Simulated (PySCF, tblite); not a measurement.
# C4H9BO2S: geometry, infrared bands and NMR shifts

What infrared bands and NMR shifts should C4H9BO2S (`CCB1OCOCS1`) show?

The runs use tblite 0.8.0 and PySCF 2.14.0, with density-fitted response routines of our own; the level of theory stands in each step. All values are computed, except where a source is named. Atoms count from 0, in the outputs and in this text.

### Step 1. Starting geometry

17 atoms, charge 0, multiplicity 1; geometry from: force field or distance geometry start.

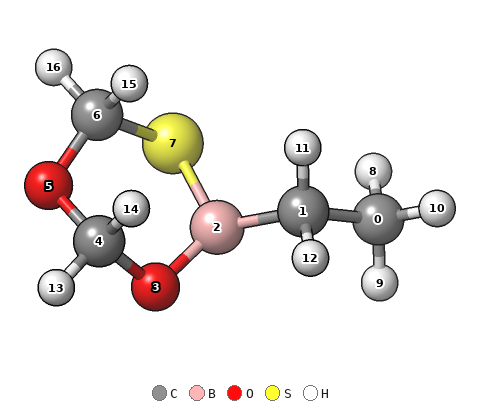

As it starts; carbon grey, boron pink, oxygen red, sulfur yellow, hydrogen white, atoms numbered.

### Step 2. Optimising the geometry with GFN2-xTB

Job settings and geometry (Å):

```
{"job": {"kind": "relax", "xc": "GFN2-xTB", "basis": "xTB"}, "charge": 0, "multiplicity": 1}
C      2.651200     0.598400    -0.171600
C      1.374600     0.006700     0.427600
B      0.248300    -0.182200    -0.660500
O     -0.446400    -1.461800    -0.812400
C     -1.615100    -1.419600    -0.001600
O     -2.555700    -0.481900    -0.525100
C     -2.127400     0.845300    -0.246200
S     -0.697500     1.320500    -1.282000
H      2.438100     1.604400    -0.592100
H      3.036700    -0.060500    -0.966400
H      3.414500     0.704200     0.616000
H      0.998600     0.663900     1.244600
H      1.613300    -0.986600     0.889900
H     -2.084900    -2.420200    -0.055900
H     -1.392600    -1.243200     1.076400
H     -1.900300     0.990600     0.850100
H     -2.962300     1.534000    -0.481300
```

The run is started by

```bash
OMP_NUM_THREADS=1 python probes_run.py task.json out
```

One launch serves the whole session: the jobs run in the order shown.

The log of the run:

```text
step      E/eV     max force
  0    -701.42332    2.428
  1    -701.64084    1.446
  2    -701.73583    0.818
  3    -701.76691    0.630
  4    -701.81694    0.500
  5    -701.83103    0.506
  6    -701.86116    0.552
  7    -701.87962    0.622
  8    -701.91326    0.704
  9    -701.95182    0.700
 10    -702.01606    0.637
 11    -702.10258    0.794
 12    -702.20114    0.801
 13    -702.27197    0.583
 14    -702.31079    0.501
 15    -702.34453    0.446
 16    -702.37323    0.483
 17    -702.39656    0.317
 18    -702.41442    0.246
 19    -702.43004    0.223
 20    -702.44419    0.258
 21    -702.45909    0.330
 22    -702.47617    0.367
 23    -702.49563    0.359
 24    -702.51608    0.388
 25    -702.53788    0.489
 26    -702.56327    0.507
 27    -702.59154    0.411
 28    -702.61285    0.432
 29    -702.63558    0.392
 30    -702.64907    0.366
 31    -702.66181    0.264
 32    -702.66987    0.231
 33    -702.68350    0.210
 34    -702.69232    0.231
 35    -702.69914    0.267
 36    -702.70479    0.218
 37    -702.71151    0.196
 38    -702.71863    0.213
 39    -702.72546    0.245
 40    -702.73122    0.270
 41    -702.73886    0.224
 42    -702.74697    0.235
 43    -702.75411    0.186
 44    -702.75898    0.189
 45    -702.76327    0.168
 46    -702.76735    0.212
 47    -702.77218    0.196
 48    -702.77621    0.148
 49    -702.77850    0.084
 50    -702.77962    0.077
 51    -702.78150    0.103
 52    -702.78274    0.105
 53    -702.78369    0.080
 54    -702.78438    0.071
 55    -702.78526    0.078
 56    -702.78637    0.117
 57    -702.78745    0.099
 58    -702.78833    0.103
 59    -702.78920    0.093
 60    -702.79054    0.115
 61    -702.79213    0.111
 62    -702.79326    0.075
 63    -702.79381    0.060
 64    -702.79418    0.050
 65    -702.79466    0.051
 66    -702.79519    0.055
 67    -702.79558    0.045
 68    -702.79585    0.040
 69    -702.79610    0.040
 70    -702.79640    0.044
 71    -702.79665    0.036
 72    -702.79683    0.038
 73    -702.79695    0.034
 74    -702.79709    0.027
 75    -702.79726    0.029
 76    -702.79740    0.029
 77    -702.79750    0.019
 78    -702.79758    0.025
 79    -702.79766    0.024
 80    -702.79774    0.023
 81    -702.79780    0.018
 82    -702.79784    0.021
 83    -702.79789    0.020
 84    -702.79794    0.022
 85    -702.79799    0.022
 86    -702.79803    0.019
 87    -702.79807    0.019
 88    -702.79811    0.018
 89    -702.79817    0.025
 90    -702.79824    0.023
 91    -702.79830    0.021
 92    -702.79835    0.016
 93    -702.79839    0.023
 94    -702.79844    0.026
 95    -702.79849    0.018
 96    -702.79852    0.011
 97    -702.79853    0.009
```

The steps of the relaxation: (not every step is listed)

```
step  energy from step 0 (eV)  largest force (eV/Å)
   0                   0.0000                2.4276
   1                  -0.2175                1.4461
   2                  -0.3125                0.8176
   3                  -0.3436                0.6298
   4                  -0.3936                0.5002
   5                  -0.4077                0.5060
   6                  -0.4378                0.5516
   7                  -0.4563                0.6221
   8                  -0.4899                0.7044
  16                  -0.9499                0.4830
  24                  -1.0928                0.3881
  32                  -1.2465                0.2307
  40                  -1.3079                0.2698
  48                  -1.3529                0.1480
  56                  -1.3631                0.1169
  64                  -1.3709                0.0497
  72                  -1.3735                0.0377
  80                  -1.3744                0.0230
  88                  -1.3748                0.0179
  92                  -1.3750                0.0159
  93                  -1.3751                0.0232
  94                  -1.3751                0.0261
  95                  -1.3752                0.0181
  96                  -1.3752                0.0108
  97                  -1.3752                0.0090
```

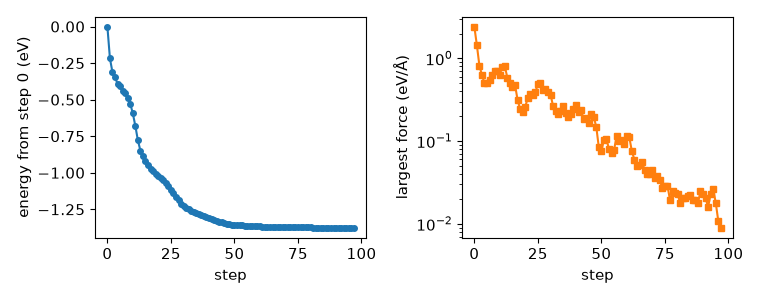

Energy and force, step by step.

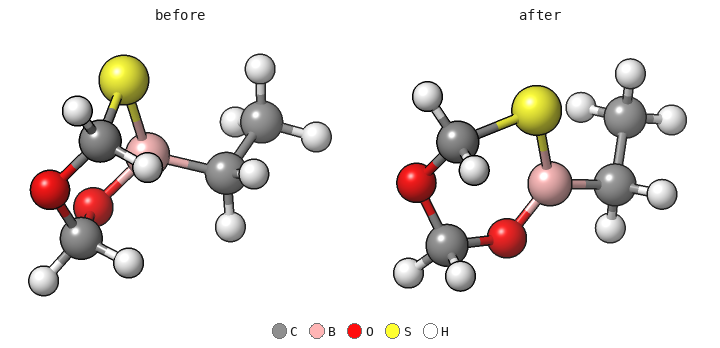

The geometry before (left) and after (right).

Distances of close pairs at the start and the end, largest changes first:

```
  bond  before (Å)  after (Å)  change (Å)
 B2–O3       1.464      1.340      -0.124
 B2–S7       1.881      1.820      -0.062
 C4–O5       1.428      1.389      -0.038
 O5–C6       1.422      1.391      -0.031
C6–H15       1.129      1.098      -0.031
C1–H12       1.121      1.091      -0.030
 O3–C4       1.423      1.398      -0.025
 C0–H8       1.111      1.088      -0.023
```

The next job starts from the end point, and lists it.

### Step 3. Vibrational analysis with GFN2-xTB

Job settings and geometry (Å):

```
{"job": {"kind": "ir", "xc": "GFN2-xTB", "basis": "xTB"}, "charge": 0, "multiplicity": 1}
C      2.653243     0.650781    -0.421383
C      1.780585    -0.086313     0.600649
B      0.229427    -0.079809     0.244200
O     -0.451964    -1.230003     0.331347
C     -1.807051    -1.406512     0.036603
O     -2.309352    -0.504660    -0.893355
C     -2.292841     0.815010    -0.454237
S     -0.584666     1.474650    -0.236954
H      2.318062     1.679815    -0.528710
H      2.590734     0.168946    -1.394121
H      3.693887     0.653312    -0.105364
H      1.923669     0.392653     1.573207
H      2.133735    -1.113612     0.704733
H     -1.923495    -2.399819    -0.410038
H     -2.374301    -1.352279     0.984645
H     -2.816873     0.931195     0.503468
H     -2.769797     1.418675    -1.225250
```

The log of the run:

```text
mode    cm-1     km/mol
  1      15.3      0.75
  2      79.8      2.85
  3     135.3      0.80
  4     169.5      0.98
  5     222.5      1.63
  6     298.6      1.10
  7     340.5      8.76
  8     359.1      6.75
  9     413.1      8.46
 10     486.1     28.63
 11     542.9     10.97
 12     647.0     12.04
 13     700.0     15.96
 14     764.7     28.06
 15     910.4     43.48
 16     918.7     95.17
 17     966.4     43.23
 18     990.2     16.78
 19    1015.1     55.40
 20    1055.0      2.55
 21    1069.1     66.83
 22    1080.2      4.02
 23    1104.1    121.93
 24    1190.7      9.20
 25    1223.5    159.23
 26    1242.4     50.30
 27    1258.1    156.04
 28    1268.8     10.51
 29    1304.2     56.93
 30    1356.5     74.39
 31    1411.8      0.80
 32    1425.9      0.73
 33    1451.9      3.97
 34    1479.6      3.03
 35    1503.5      4.73
 36    1507.4      3.20
 37    2817.0     64.44
 38    2884.7     30.59
 39    2958.1     16.44
 40    2959.4     32.00
 41    2992.1     23.78
 42    3008.6      2.22
 43    3029.6     49.56
 44    3036.9     45.53
 45    3041.0     22.55
```

Which atoms move in the most intense modes:

```
cm⁻¹  km/mol                                 atoms
 919    95.2  B2 19 %, H16 14 %, H15 12 %, C6 11 %
1069    66.8  C4 20 %, H14 12 %, H13 12 %, B2 11 %
1104   121.9             O5 25 %, B2 16 %, C4 16 %
1224   159.2            B2 20 %, H12 17 %, O3 14 %
1258   156.0                    H16 29 %, H15 24 %
1304    56.9           H12 33 %, C1 27 %, H11 14 %
1356    74.4  H14 39 %, H13 27 %, O3 13 %, B2 11 %
2817    64.4                              H14 93 %
```

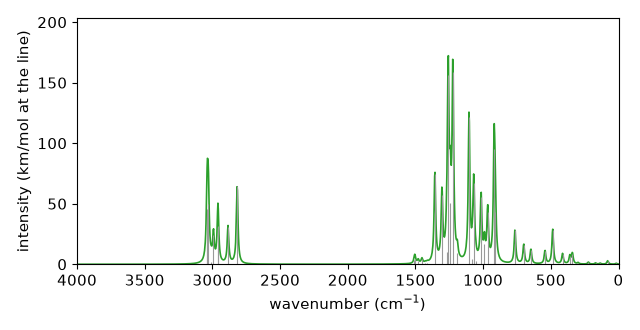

The infrared spectrum from these modes, unscaled. Lines are broadened to a width of 14 cm⁻¹ (Lorentzian).

### Step 4. Shielding tensors: PBE0/pcSseg-1

Same as in step 3 but for these lines:

```diff
@@ -1,2 +1,2 @@
-{"job": {"kind": "ir", "xc": "GFN2-xTB", "basis": "xTB"}, "charge": 0, "multiplicity": 1}
+{"job": {"kind": "nmr", "xc": "PBE0", "basis": "pcSseg-1"}, "charge": 0, "multiplicity": 1}
 C      2.653243     0.650781    -0.421383
```

Method: GIAO PBE0/pcSseg-1 NMR shielding, non-relativistic, gas phase.

The log of the run:

```text
coarse grid: 14808 points
cycle   1  E = -730.6430862206  dE =  1.159e+00  |g| = 7.743e-01  |ddm| = 3.617e+00
cycle   2  E = -730.5452323732  dE =  9.785e-02  |g| = 1.075e+00  |ddm| = 1.239e+00
cycle   3  E = -730.7550130677  dE = -2.098e-01  |g| = 1.064e-01  |ddm| = 7.597e-01
cycle   4  E = -730.7571162619  dE = -2.103e-03  |g| = 4.632e-02  |ddm| = 1.319e-01
cycle   5  E = -730.7575737769  dE = -4.575e-04  |g| = 1.118e-02  |ddm| = 4.235e-02
cycle   6  E = -730.7575941485  dE = -2.037e-05  |g| = 4.632e-03  |ddm| = 1.023e-02
cycle   7  E = -730.7575978421  dE = -3.694e-06  |g| = 8.014e-04  |ddm| = 3.368e-03
final grid: 138552 points
cycle   8  E = -730.8266341198  dE = -3.590e-05  |g| = 1.425e-02  |ddm| = 2.938e-02
cycle   9  E = -730.8266040621  dE =  3.006e-05  |g| = 1.929e-02  |ddm| = 2.032e-02
cycle  10  E = -730.8266730452  dE = -6.898e-05  |g| = 1.394e-03  |ddm| = 1.156e-02
cycle  11  E = -730.8266734676  dE = -4.224e-07  |g| = 1.988e-04  |ddm| = 1.413e-03
cycle  12  E = -730.8266734758  dE = -8.195e-09  |g| = 8.767e-05  |ddm| = 2.672e-04
cycle  13  E = -730.8266734773  dE = -1.423e-09  |g| = 3.240e-05  |ddm| = 8.256e-05
cycle  14  E = -730.8266734774  dE = -1.880e-10  |g| = 6.977e-06  |ddm| = 2.522e-05
converged SCF energy = -730.8266734774

GIAO shielding tensors (ppm)
atom      isotropic    diamagn.    paramagn.     s11        s22        s33       span
  0 C      175.476     246.691     -71.215    167.493    174.546    184.390     16.896
  1 C      168.297     251.928     -83.631    158.213    164.924    181.755     23.541
  2 B       55.659     194.129    -138.470     12.810     55.093     99.075     86.265
  3 O      146.191     395.346    -249.155     -1.674    114.752    325.495    327.168
  4 C       92.529     240.071    -147.542     76.555     90.760    110.272     33.717
  5 O      254.852     395.318    -140.466    161.343    276.256    326.959    165.616
  6 C      115.319     248.756    -133.437     83.102    103.826    159.029     75.928
  7 S      512.974    1060.313    -547.339    324.948    563.040    650.933    325.985
  8 H       30.606      30.430       0.176     25.353     31.208     35.256      9.903
  9 H       30.885      30.159       0.727     26.758     28.994     36.904     10.146
 10 H       30.575      27.683       2.892     25.669     27.883     38.172     12.502
 11 H       30.686      31.392      -0.706     27.008     28.881     36.168      9.159
 12 H       30.707      31.954      -1.247     26.111     30.050     35.960      9.849
 13 H       26.121      27.280      -1.159     21.360     25.837     31.167      9.807
 14 H       26.473      28.218      -1.745     21.991     25.997     31.431      9.440
 15 H       26.725      29.718      -2.992     20.771     26.697     32.708     11.937
 16 H       26.623      29.181      -2.558     21.223     26.114     32.531     11.308
```

It took 53 s on 1 thread of Arm Neoverse N1, shared host; peak memory 0.78 GiB.

Shifts follow as δ = σ(reference) − σ, with reference shieldings (ppm) from runs at the same level and on the same kind of geometry: 1H TMS 31.72, 13C TMS 186.9, 17O H2O 336.1, 11B BF3·OEt2 100.1, 33S CS2 504. The references are single molecules in the gas phase, so shifts against H2O, NH3, PH3, H3PO4 or CFCl3 are not on the usual liquid scales and can be off by tens of ppm. Atoms listed in one row are averaged.

```
      atoms                                    environment  σ (ppm)  δ (ppm)  δ scaled to CDCl3
         C4                 sp3 carbon bearing two oxygens     92.5     94.4               90.2
         C6                      sp3 CH2 bonded to O and S    115.3     71.6               63.6
         C1                            sp3 CH2 bonded to B    168.3     18.6               16.3
         C0                                  methyl carbon    175.5     11.4                9.3
   H13, H14  hydrogen on an sp3 carbon bearing two oxygens    26.30     5.42               5.22
   H15, H16       hydrogen on an sp3 CH2 bonded to O and S    26.67     5.04               4.86
H8, H9, H10                    hydrogen on a methyl carbon    30.69     1.03               1.07
   H11, H12             hydrogen on an sp3 CH2 bonded to B    30.70     1.02               1.07
         B2  boron bonded to C, O, S, in a 6-membered ring     55.7     44.4                  –
         O3    oxygen bonded to C, B, in a 6-membered ring    146.2    189.9                  –
         O5                                   ether oxygen    254.9     81.2                  –
         S7    sulfur bonded to C, B, in a 6-membered ring      513       -9                  –
```

The scaled column applies a straight-line fit of computed shieldings to shifts measured in CDCl3, with any fitted terms for Cl, Br or S neighbours (root-mean-square error 0.16 ppm for H, 1.9 ppm for C).

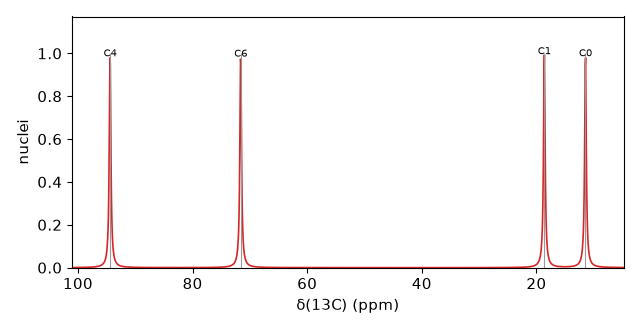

13C lines at the computed shifts, without couplings. Lines are broadened to a width of 0.33 ppm (Lorentzian).

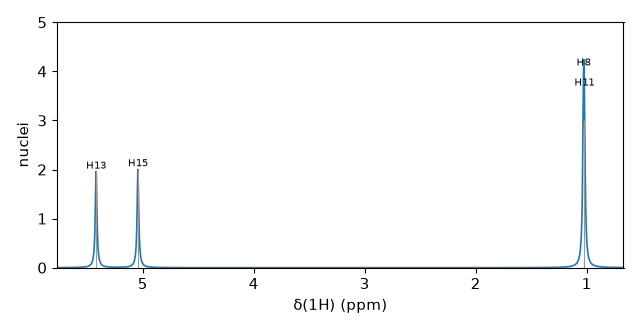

1H lines at the computed shifts, without couplings. Lines are broadened to a width of 0.02 ppm (Lorentzian).

Charges from the same density, by scheme (e):

```
atoms  Mulliken    IAO  Hirshfeld  ESP fit
   C0     -0.30  -0.40      -0.12    -0.12
   C1     -0.47  -0.41      -0.15     0.05
   B2      0.52   0.24       0.17     0.49
   O3     -0.48  -0.37      -0.17    -0.48
   C4      0.33   0.13       0.08     0.30
   O5     -0.47  -0.37      -0.13    -0.37
   C6     -0.04  -0.13       0.00     0.04
   S7     -0.23   0.00      -0.06    -0.34
```

Hirshfeld charges:

C0 -0.12; C1 -0.15; B2 0.17; O3 -0.17; C4 0.08; O5 -0.13; C6 0.00; S7 -0.06; H8 0.03; H9 0.04; H10 0.04; H11 0.04; H12 0.04; H13 0.06; H14 0.04; H15 0.04; H16 0.06

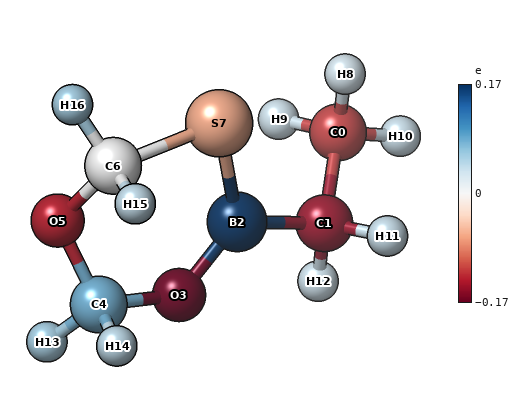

Hirshfeld charges, as colours on the atoms.

Mayer bond orders: C0–C1 1.06, C1–B2 0.98, B2–O3 1.21, O3–C4 0.89, C4–O5 0.97, O5–C6 0.94, C6–S7 0.99, S7–B2 1.08.

Ring of atoms B2, O3, C4, O5, C6, S7: NICS(0) -1.7, NICS(1) -1.3, NICS(1)zz 3.5 ppm (means of both faces).

### Step 5. What came out

| quantity | value |
| --- | --- |
| strongest single infrared mode (GFN2-xTB) | 1224 cm⁻¹, 159 km/mol |
| zero-point energy (GFN2-xTB) | 83.8 kcal/mol |
| 13C shifts against TMS (PBE0/pcSseg-1) | 94.4, 71.6, 18.6, 11.4 ppm |
| 1H shifts against TMS (PBE0/pcSseg-1, means over atoms taken as alike) | 5.42, 5.04, 1.03, 1.02 ppm |
| 11B shifts against BF3·OEt2 (PBE0/pcSseg-1) | 44.4 ppm |
| 17O shifts against H2O (PBE0/pcSseg-1) | 189.9, 81.2 ppm |
| 33S shifts against CS2 (PBE0/pcSseg-1) | -9 ppm |

What this shows: Relaxing lowered the energy by 1.375 eV in 97 steps; the close pair that moved most is B2–O3, from 1.464 to 1.340 Å. No mode is imaginary among the 45: a minimum at this level. The strongest single mode, at 1224 cm⁻¹, has its largest shares on B2, H12 and O3 (the list is cut at 3 atoms). GFN2-xTB is a fitted tight-binding method: band positions and strengths are rough. Its intensities can rank the bands wrongly. H13, H14 (mean) (hydrogen on an sp3 carbon bearing two oxygens) lies farthest downfield among hydrogen, at 5.42 ppm; its carbon carries O, which withdraws density.
